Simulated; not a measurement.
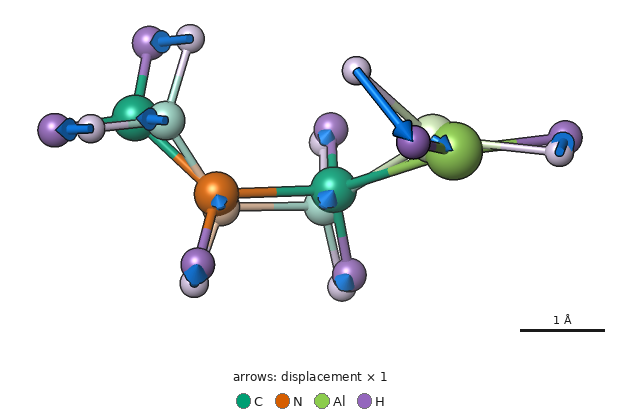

This is a relaxation of C$_{2}$H$_{7}$AlN (charge +1). The starting structure is drawn faded, the final one solid; blue arrows show the displacements, at their true length. The two geometries are superimposed by the best rigid fit.

A ball-and-stick model, seen from a free direction.

The run prepares the start of a later molecular dynamics calculation, from a guessed geometry.

Computed with an electronic-structure code, RKS BLYP/STO-3G. (no spin polarisation; force threshold 0.02 eV/Å; at most 40 steps)

Q: Atoms of which element are displaced furthest, and by how much?

A: Hydrogen: up to 1.25 Å, against 0.50 Å for carbon.

Q: Describe the change and its energy.

A: The atom that moves furthest after the best rigid fit is an H atom (1.25 Å). Largest moves by element: H 1.25 Å, C 0.50 Å, Al 0.31 Å, N 0.22 Å. Near-neighbour distances that change, for instance: C–N 1.404 → 1.515 Å, Al–C 2.111 → 2.004 Å, C–N 1.282 → 1.341 Å, H–N 1.022 → 1.070 Å. Among the angles between lasting bonds that change: C–Al–H 128.2° → 111.8°, N–C–Al 102.3° → 115.2°, Al–C–H 119.7° → 109.3°. Among other motions, groups turn about Al–C by about 35°, C–N by about 25°. The energy falls by 18.0 kcal/mol in 17 accepted moves (18 points after the start). The largest force component goes from 3.1 to 0.011 eV/Å. The line search rejected the trial step at point 8 of the run, counted from 0.

Limits of the set-up: STO-3G is a minimal basis, so the numbers are rough.

The BLYP/STO-3G relaxation behind this (11 atoms in its input) needed 30 s on one thread of Arm Neoverse V1, with a peak memory of 0.11 GiB. Launch command: `dft run input.yaml --threads 1 --pin off --max-ram 2048MiB --backend cpu --events-out ev --progress --plain --runs-dir out`. The host was shared, so the time is rough. The program was a development build.
